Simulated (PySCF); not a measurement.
**C₄H₁₀O₂Si: runs on many settings**

Aim: see how C₄H₁₀O₂Si (`CO[C@@H]1CO[SiH2]C1`) answers to the choice of functional, basis, grid and SCF options, and what happens with inputs that are wrong on purpose.

The runs use PySCF 2.14.0, with density-fitted response routines of our own; the level of theory stands in each step. All values are computed, except where a source is named. Atoms count from 0, in the outputs and in this text.

### 1 Starting geometry

17 atoms, charge 0, multiplicity 1; geometry from: GFN2-xTB.

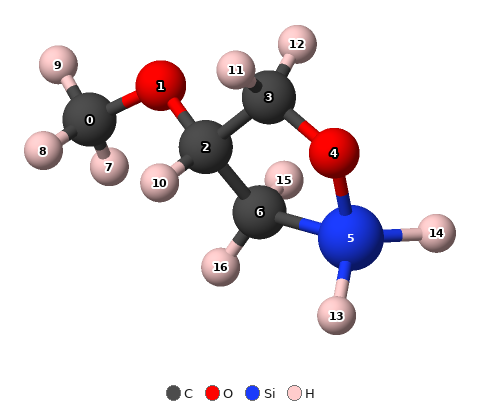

As it starts; carbon dark grey, oxygen red, silicon blue, hydrogen pink, atoms numbered.

### 2 TDDFT and polarisability: HSE06/IGLO-II

Job settings and geometry (Å):

```
{"job": {"kind": "uv", "xc": "HSE06", "basis": "IGLO-II", "nstates": 1, "ntriplets": 2, "tda": true, "scf": {"guess": "1e", "max_cycle": 89}}, "charge": 0, "multiplicity": 1}
C      2.472859     0.147653    -0.463742
O      1.385892    -0.740714    -0.401194
C      0.267755    -0.237155     0.293681
C     -0.702551    -1.406408     0.517896
O     -1.987324    -0.913213     0.781524
Si    -2.274702     0.591989     0.212788
C     -0.509846     0.856900    -0.447638
H      2.233654     1.044350    -1.046038
H      2.792032     0.452772     0.540622
H      3.281129    -0.392797    -0.952238
H      0.584274     0.153339     1.275538
H     -0.390861    -2.027860     1.360230
H     -0.717728    -2.022843    -0.386577
H     -2.625467     1.454398     1.336539
H     -3.280519     0.552700    -0.842857
H     -0.455228     0.659251    -1.518760
H     -0.080366     1.839668    -0.269684
```

With the program's defaults for keys left out, this is: TDA HSE06/IGLO-II, vertical, gas phase, core orbitals frozen in the response.

The run is started by

```console
$ OMP_NUM_THREADS=1 python probes_run.py task.json out
```

One launch serves the whole session: the jobs run in the order shown.

The program printed:

```text
final grid: 132896 points
cycle   1  E = -281.4279067803  dE =  1.326e+02  |g| = 2.215e+01  |ddm| = 1.309e+02
cycle   2  E = -220.1710654175  dE =  6.126e+01  |g| = 3.822e+01  |ddm| = 1.323e+02
cycle   3  E = -517.5069595328  dE = -2.973e+02  |g| = 1.824e+01  |ddm| = 2.337e+01
cycle   4  E = -576.3822486537  dE = -5.888e+01  |g| = 8.729e+00  |ddm| = 1.418e+01
cycle   5  E = -576.4991082808  dE = -1.169e-01  |g| = 7.752e+00  |ddm| = 1.432e+01
cycle   6  E = -593.3079034515  dE = -1.681e+01  |g| = 3.660e+00  |ddm| = 1.309e+01
cycle   7  E = -594.7535196253  dE = -1.446e+00  |g| = 3.282e+00  |ddm| = 9.249e+00
cycle   8  E = -597.8091134528  dE = -3.056e+00  |g| = 1.044e+00  |ddm| = 4.686e+00
cycle   9  E = -597.9927395976  dE = -1.836e-01  |g| = 4.611e-01  |ddm| = 1.301e+00
cycle  10  E = -598.0296398989  dE = -3.690e-02  |g| = 1.620e-01  |ddm| = 4.207e-01
cycle  11  E = -598.0342530887  dE = -4.613e-03  |g| = 2.244e-02  |ddm| = 1.094e-01
cycle  12  E = -598.0343462834  dE = -9.319e-05  |g| = 7.842e-03  |ddm| = 2.126e-02
cycle  13  E = -598.0343591029  dE = -1.282e-05  |g| = 2.375e-03  |ddm| = 6.965e-03
cycle  14  E = -598.0343603799  dE = -1.277e-06  |g| = 4.260e-04  |ddm| = 2.276e-03
cycle  15  E = -598.0343604342  dE = -5.430e-08  |g| = 2.483e-04  |ddm| = 5.905e-04
cycle  16  E = -598.0343604462  dE = -1.201e-08  |g| = 4.959e-05  |ddm| = 2.501e-04
cycle  17  E = -598.0343604468  dE = -5.382e-10  |g| = 1.324e-05  |ddm| = 5.978e-05
converged SCF energy = -598.0343604468

Static polarisability (au): isotropic 73.689, principal 65.777 67.181 88.111

Singlet excitations
state   eV       nm        f      main configurations
  1   6.9415    178.6   0.01563   H-1->L 0.54, H->L 0.44

Triplet excitations (Tamm-Dancoff, eV): 6.6029 6.6371
```

It took 62 s on 1 thread of Arm Neoverse V1, shared host; peak memory 1 GiB.

Despite a poor start guess, the SCF converged in 17 cycles.

Frontier orbitals and where they lie:

```tsv
orbital	eV	atoms
HOMO−3	-8.74	C6 26 %, Si5 18 %, C3 13 %
HOMO−2	-8.14	O4 29 %, O1 19 %, C6 15 %
HOMO−1	-7.43	O4 54 %, H12 10 %, C3 8 %
HOMO	-7.03	O1 59 %, C6 12 %, H7 6 %
LUMO	0.28	Si5 68 %, O4 6 %, C6 5 %
LUMO+1	0.77	Si5 24 %, H16 12 %, H10 11 %
LUMO+2	1.30	Si5 22 %, H8 15 %, H14 10 %
```

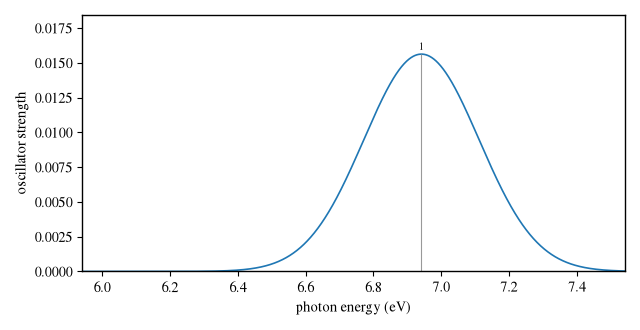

Absorption spectrum from the 1 singlet states computed; above the last one it falls off for lack of states. Lines are broadened to a width of 0.40 eV (Gaussian).

Further results of this job:

```tsv
property	computed
dipole moment (D)	2.19
polarisability (Å³)	10.92
HOMO–LUMO gap (eV)	7.32
−ε(HOMO) (eV)	7.03
```

### 3 Excited states and response: revPBE/IGLO-II

Same as in step 2 but for these lines:

```diff
@@ -1,2 +1,2 @@
-{"job": {"kind": "uv", "xc": "HSE06", "basis": "IGLO-II", "nstates": 1, "ntriplets": 2, "tda": true, "scf": {"guess": "1e", "max_cycle": 89}}, "charge": 0, "multiplicity": 1}
+{"job": {"kind": "uv", "xc": "revPBE", "basis": "IGLO-II", "nstates": 12, "ntriplets": 0, "tda": false, "max_iter": 2, "scf": {"max_cycle": 1}}, "charge": 0, "multiplicity": 1}
 C      2.472859     0.147653    -0.463742
```

With the program's defaults for keys left out, this is: TDDFT revPBE/IGLO-II, vertical, gas phase, core orbitals frozen in the response.

The program printed:

```text
final grid: 132896 points
cycle   1  E = -598.1119751467  dE =  7.844e-01  |g| = 1.010e+00  |ddm| = 3.113e+00
SCF not converged, last energy = -598.1119751467
```

Run time: 6.2 s. Hardware: 1 thread of Arm Neoverse V1, shared host; peak memory 0.82 GiB.

Why it failed: The cap of 1 cycle ended the SCF at a gradient of 1.0e+00. Cure: raise the cap. Numbers printed on the way are no properties of the molecule.

### 4 Indirect couplings: PBE0/6-31++G**

Same as in step 3 but for these lines:

```diff
@@ -1,2 +1,2 @@
-{"job": {"kind": "uv", "xc": "revPBE", "basis": "IGLO-II", "nstates": 12, "ntriplets": 0, "tda": false, "max_iter": 2, "scf": {"max_cycle": 1}}, "charge": 0, "multiplicity": 1}
+{"job": {"kind": "j", "xc": "PBE0", "basis": "6-31++G**"}, "charge": 0, "multiplicity": 1}
 C      2.472859     0.147653    -0.463742
```

Method: PBE0/6-31++G** indirect spin-spin coupling, non-relativistic, gas phase.

The program printed:

```text
coarse grid: 14344 points
cycle   1  E = -597.8677432877  dE =  9.321e-01  |g| = 7.717e-01  |ddm| = 4.384e+00
cycle   2  E = -597.7050878300  dE =  1.627e-01  |g| = 1.200e+00  |ddm| = 3.663e+00
cycle   3  E = -597.9862647215  dE = -2.812e-01  |g| = 9.066e-02  |ddm| = 2.649e+00
cycle   4  E = -597.9876053948  dE = -1.341e-03  |g| = 4.399e-02  |ddm| = 1.845e-01
cycle   5  E = -597.9880774358  dE = -4.720e-04  |g| = 8.061e-03  |ddm| = 8.813e-02
cycle   6  E = -597.9880894269  dE = -1.199e-05  |g| = 3.342e-03  |ddm| = 2.054e-02
cycle   7  E = -597.9880915843  dE = -2.157e-06  |g| = 5.046e-04  |ddm| = 5.283e-03
final grid: 132896 points
cycle   8  E = -597.9201297490  dE = -2.694e-05  |g| = 1.218e-02  |ddm| = 1.013e-01
cycle   9  E = -597.9200976320  dE =  3.212e-05  |g| = 1.783e-02  |ddm| = 3.934e-02
cycle  10  E = -597.9201604510  dE = -6.282e-05  |g| = 1.347e-03  |ddm| = 2.644e-02
cycle  11  E = -597.9201608734  dE = -4.223e-07  |g| = 1.727e-04  |ddm| = 2.716e-03
cycle  12  E = -597.9201608800  dE = -6.594e-09  |g| = 6.035e-05  |ddm| = 6.068e-04
cycle  13  E = -597.9201608808  dE = -8.193e-10  |g| = 2.204e-05  |ddm| = 1.934e-04
converged SCF energy = -597.9201608808

Indirect spin-spin couplings (Hz)
  i      j    bonds     total        FC       PSO       DSO        SD
  0 C    1 O    1     10.670    11.311    -0.518    -0.124         -
  0 C    2 C    2     -2.095    -1.846    -0.244    -0.005         -
  0 C    3 C    3      5.456     5.484     0.044    -0.073         -
  0 C    6 C    3      0.441     0.435    -0.006     0.012         -
  0 C    7 H    1    149.888   148.853     0.222     0.812         -
  0 C    8 H    1    149.363   148.316     0.245     0.803         -
  0 C    9 H    1    156.190   155.225     0.215     0.750         -
  0 C   10 H    3      2.891     2.825    -0.023     0.089         -
  0 C   11 H    4     -0.348    -0.266     0.175    -0.257         -
  0 C   12 H    4     -0.412    -0.317     0.209    -0.304         -
  0 C   15 H    4      0.180     0.159    -0.002     0.022         -
  1 O    2 C    1     12.278    12.278     0.170    -0.170         -
  1 O    3 C    2    -13.180   -13.286     0.146    -0.040         -
  1 O    5 Si   3      2.404     2.497    -0.008    -0.023    -0.062
  1 O    6 C    2     -1.252    -1.447     0.210    -0.015         -
  1 O    7 H    2     -2.441    -1.974    -0.580     0.113         -
  1 O    8 H    2     -2.013    -1.501    -0.628     0.116         -
  1 O    9 H    2     -9.865    -9.254    -0.670     0.059         -
  1 O   10 H    2     -1.866    -1.473    -0.431     0.037         -
  1 O   11 H    3      0.193     0.237    -0.035    -0.008         -
  1 O   12 H    3     -2.333    -2.119    -0.037    -0.177         -
  1 O   15 H    3     -2.165    -2.123     0.077    -0.119         -
  1 O   16 H    3      0.124     0.141    -0.086     0.070         -
  2 C    3 C    1     60.547    60.734    -0.513     0.326         -
  2 C    4 O    2      0.420     0.027     0.427    -0.034         -
  2 C    5 Si   2     -3.820    -3.836     0.082    -0.039    -0.026
  2 C    6 C    1     48.940    49.453    -0.823     0.310         -
  2 C    7 H    3      0.740     0.761    -0.068     0.046         -
  2 C    8 H    3      2.285     2.249    -0.081     0.117         -
  2 C    9 H    3      9.210     9.435     0.296    -0.521         -
  2 C   10 H    1    158.952   157.684    -0.130     1.398         -
  2 C   11 H    2     -1.135    -1.138    -0.077     0.080         -
  2 C   12 H    2     -3.692    -3.797    -0.035     0.140         -
  2 C   13 H    3     -0.061     0.008     0.041    -0.110         -
  2 C   14 H    3      1.095     1.317     0.100    -0.322         -
  2 C   15 H    2     -5.161    -5.243    -0.072     0.154         -
  2 C   16 H    2     -3.987    -3.924    -0.162     0.099         -
  3 C    4 O    1      7.621     8.543    -0.756    -0.167         -
  3 C    5 Si   2     -0.214    -0.702     0.460     0.021     0.007
  3 C    6 C    2      0.842     0.929    -0.146     0.059         -
  3 C    7 H    4     -0.406    -0.342     0.197    -0.260         -
  3 C    8 H    4     -0.345    -0.325     0.150    -0.169         -
  3 C   10 H    2     -2.305    -2.294    -0.135     0.125         -
  3 C   11 H    1    164.629   163.618    -0.107     1.118         -
  3 C   12 H    1    160.088   159.036    -0.128     1.180         -
  3 C   13 H    3      1.230     1.499     0.127    -0.396         -
  3 C   14 H    3      1.202     1.456     0.096    -0.351         -
  3 C   15 H    3      0.308     0.331    -0.027     0.004         -
  3 C   16 H    3      6.740     6.866     0.251    -0.377         -
  4 O    5 Si   1     -9.899    -5.218    -5.383     0.062     0.640
  4 O    6 C    2     -0.444    -0.644     0.208    -0.008         -
  4 O   10 H    3      0.119     0.169    -0.051     0.001         -
  4 O   11 H    2     -8.354    -7.763    -0.603     0.012         -
  4 O   12 H    2     -4.140    -3.636    -0.523     0.019         -
  4 O   13 H    2     -8.316    -8.428    -0.016     0.128         -
  4 O   14 H    2     -7.226    -7.349    -0.026     0.149         -
  4 O   15 H    3     -0.029    -0.061    -0.083     0.115         -
  4 O   16 H    3     -1.042    -1.164    -0.107     0.229         -
  5 Si   6 C    1    -51.108   -51.395     1.455    -0.120    -1.047
  5 Si   9 H    5      0.173     0.131    -0.145     0.200    -0.013
  5 Si  10 H    3      0.178    -0.008     0.097     0.023     0.066
  5 Si  11 H    3     -8.066    -8.242    -0.153     0.381    -0.052
  5 Si  12 H    3      0.238    -0.123     0.142     0.185     0.033
  5 Si  13 H    1   -192.444  -192.654     1.068    -0.351    -0.506
  5 Si  14 H    1   -193.777  -193.990     1.076    -0.346    -0.517
  5 Si  15 H    2      7.076     6.812     0.346     0.032    -0.114
  5 Si  16 H    2      2.997     2.976     0.196     0.076    -0.251
  6 C    7 H    4      0.256     0.081    -0.150     0.325         -
  6 C    8 H    4      0.450     0.423     0.096    -0.070         -
  6 C    9 H    4     -0.243    -0.177     0.220    -0.286         -
  6 C   10 H    2      1.833     1.813    -0.063     0.082         -
  6 C   11 H    3      5.117     5.234     0.290    -0.406         -
  6 C   12 H    3      1.342     1.285     0.054     0.003         -
  6 C   13 H    2      4.821     5.114    -0.100    -0.193         -
  6 C   14 H    2      5.973     6.270    -0.119    -0.178         -
  6 C   15 H    1    143.083   140.944     1.075     1.064         -
  6 C   16 H    1    144.242   142.086     1.145     1.011         -
  7 H    8 H    2    -10.999   -10.461     1.757    -2.295         -
  7 H    9 H    2    -13.979   -13.339     1.862    -2.502         -
  7 H   10 H    4      0.542     0.631     0.290    -0.379         -
  7 H   11 H    5     -0.293     0.083     0.944    -1.321         -
  7 H   12 H    5     -0.264    -0.008     0.675    -0.931         -
  7 H   13 H    6     -0.236     0.005     0.253    -0.494         -
  7 H   14 H    6     -0.287    -0.011     0.256    -0.532         -
  7 H   15 H    5      0.433    -0.057    -0.934     1.425         -
  7 H   16 H    5      0.721     0.073    -1.329     1.977         -
  8 H    9 H    2    -14.410   -13.742     1.873    -2.540         -
  8 H   10 H    4      0.758     0.073    -1.371     2.056         -
  8 H   12 H    5     -0.308     0.029     0.892    -1.229         -
  8 H   13 H    6     -0.166    -0.008     0.211    -0.369         -
  8 H   14 H    6     -0.434     0.010     0.511    -0.955         -
  8 H   15 H    5     -0.322    -0.037     0.767    -1.052         -
  8 H   16 H    5      0.168     0.002    -0.225     0.391         -
  9 H   10 H    4     -0.848    -0.331     1.140    -1.657         -
  9 H   11 H    5     -0.283    -0.043     0.631    -0.871         -
  9 H   12 H    5     -0.246    -0.062     0.552    -0.737         -
  9 H   13 H    6     -0.369    -0.002     0.570    -0.937         -
  9 H   14 H    6     -0.367    -0.021     0.510    -0.855         -
  9 H   15 H    5     -0.166     0.028     0.512    -0.706         -
  9 H   16 H    5     -0.232     0.071     0.758    -1.061         -
 10 H   11 H    3      6.645     6.288    -0.325     0.683         -
 10 H   12 H    3      7.518     8.268     1.648    -2.398         -
 10 H   14 H    4     -1.313    -0.212     0.747    -1.848         -
 10 H   15 H    3      8.340     9.052     1.616    -2.327         -
 10 H   16 H    3      7.226     6.852    -0.351     0.724         -
 11 H   12 H    2    -12.257   -12.001     1.482    -1.737         -
 11 H   13 H    4     -0.849    -0.298     0.645    -1.196         -
 11 H   14 H    4     -0.627     0.257     1.025    -1.908         -
 11 H   15 H    4     -1.011    -0.458     1.256    -1.809         -
 12 H   13 H    4     -0.608     0.500     0.986    -2.095         -
 12 H   14 H    4     -0.506    -0.238     0.126    -0.395         -
 12 H   16 H    4     -1.070    -0.527     1.230    -1.773         -
 13 H   14 H    2     20.744    22.614     0.450    -2.320         -
 13 H   15 H    3      3.517     4.832     0.793    -2.109         -
 13 H   16 H    3      1.299     1.369    -0.066    -0.005         -
 14 H   15 H    3      3.111     3.038    -0.252     0.324         -
 14 H   16 H    3     -0.053     0.828     0.565    -1.445         -
 15 H   16 H    2    -16.944   -16.997     1.748    -1.696         -
```

Run time: 41 s. Hardware: 1 thread of Arm Neoverse V1, shared host; peak memory 0.91 GiB.

This basis has no tight s functions, so the Fermi-contact terms are rough.

A choice of the couplings up to four bonds, sorted by the number of bonds, with means over like pairs; isotopes 13C, 1H, 17O, 29Si:

```tsv
pair	bonds	J (Hz)	Fermi contact (Hz)	dihedral (°)
Si5–H14	1	-193.8	-194.0	–
Si5–H13	1	-192.4	-192.7	–
C3–H11	1	164.6	163.6	–
C3–H12	1	160.1	159.0	–
C2–H10	1	159.0	157.7	–
C0–H7	1	151.8	150.8	–
C6–H16	1	144.2	142.1	–
C6–H15	1	143.1	140.9	–
C2–C3	1	60.5	60.7	–
H13–H14	2	20.7	22.6	–
H15–H16	2	-16.9	-17.0	–
O1–C3	2	-13.2	-13.3	–
H7–H8	2	-13.1	-12.5	–
H11–H12	2	-12.3	-12.0	–
O4–H11	2	-8.4	-7.8	–
O4–H13	2	-8.3	-8.4	–
O4–H14	2	-7.2	-7.3	–
Si5–H15	2	7.1	6.8	–
H10–H15	3	8.3	9.1	156
Si5–H11	3	-8.1	-8.2	146
H10–H12	3	7.5	8.3	-159
H10–H16	3	7.2	6.9	38
C3–H16	3	6.7	6.9	155
H10–H11	3	6.6	6.3	-39
C0–C3	3	5.5	5.5	-169
C6–H11	3	5.1	5.2	-157
C2–H7	3	4.1	4.1	–
H10–H14	4	-1.3	-0.2	–
H12–H16	4	-1.1	-0.5	–
H11–H15	4	-1.0	-0.5	–
```

The spin-dipole term was solved for some atoms only; pairs without it lack that part.

The response was solved for the nuclei of C, H, Si alone, so couplings that need other nuclei can be missing.

Quadrupole couplings from the field gradients of the same density:

```tsv
atom	isotope	eQq/h (MHz)	η
O1	17O	10.8	0.96
O4	17O	-9.213	0.41
```

### 5 Excited states and response: PBE0/6-31G

Same as in step 4 but for these lines:

```diff
@@ -1,2 +1,2 @@
-{"job": {"kind": "j", "xc": "PBE0", "basis": "6-31++G**"}, "charge": 0, "multiplicity": 1}
+{"job": {"kind": "uv", "xc": "PBE0", "basis": "6-31G", "nstates": 3, "ntriplets": 5, "tda": false}, "charge": 0, "multiplicity": 1}
 C      2.472859     0.147653    -0.463742
```

Level: TDDFT PBE0/6-31G, vertical, gas phase, core orbitals frozen in the response.

The program printed:

```text
coarse grid: 14344 points
cycle   1  E = -597.6874954354  dE =  1.087e+00  |g| = 7.915e-01  |ddm| = 3.728e+00
cycle   2  E = -597.5149927886  dE =  1.725e-01  |g| = 1.240e+00  |ddm| = 2.256e+00
cycle   3  E = -597.8165280507  dE = -3.015e-01  |g| = 8.275e-02  |ddm| = 1.468e+00
cycle   4  E = -597.8177658221  dE = -1.238e-03  |g| = 4.311e-02  |ddm| = 1.308e-01
cycle   5  E = -597.8182133463  dE = -4.475e-04  |g| = 7.232e-03  |ddm| = 4.987e-02
cycle   6  E = -597.8182227672  dE = -9.421e-06  |g| = 2.419e-03  |ddm| = 8.330e-03
final grid: 132896 points
cycle   7  E = -597.7507328574  dE = -1.315e-05  |g| = 1.065e-02  |ddm| = 2.484e-02
cycle   8  E = -597.7507075338  dE =  2.532e-05  |g| = 1.566e-02  |ddm| = 2.329e-02
cycle   9  E = -597.7507565774  dE = -4.904e-05  |g| = 1.126e-03  |ddm| = 1.464e-02
cycle  10  E = -597.7507568848  dE = -3.074e-07  |g| = 1.015e-04  |ddm| = 1.359e-03
cycle  11  E = -597.7507568871  dE = -2.295e-09  |g| = 6.263e-05  |ddm| = 2.221e-04
cycle  12  E = -597.7507568878  dE = -7.558e-10  |g| = 1.780e-05  |ddm| = 7.615e-05
converged SCF energy = -597.7507568878

Static polarisability (au): isotropic 65.383, principal 58.014 58.563 79.573

Singlet excitations
state   eV       nm        f      main configurations
  1   6.7022    185.0   0.00033   H-1->L 0.94
  2   6.9783    177.7   0.04688   H->L 0.92
  3   7.6226    162.7   0.00967   H-2->L 0.94

Triplet excitations (Tamm-Dancoff, eV): 6.3846 6.6171 7.3013 7.6883 7.7020
```

Wall time 9.8 s (1 thread of Arm Neoverse V1, shared host); peak memory 0.61 GiB.

Key values: HOMO -7.28 eV, LUMO 0.71 eV; lowest singlet 6.70 eV.

(Continued in part 2 of 2.)
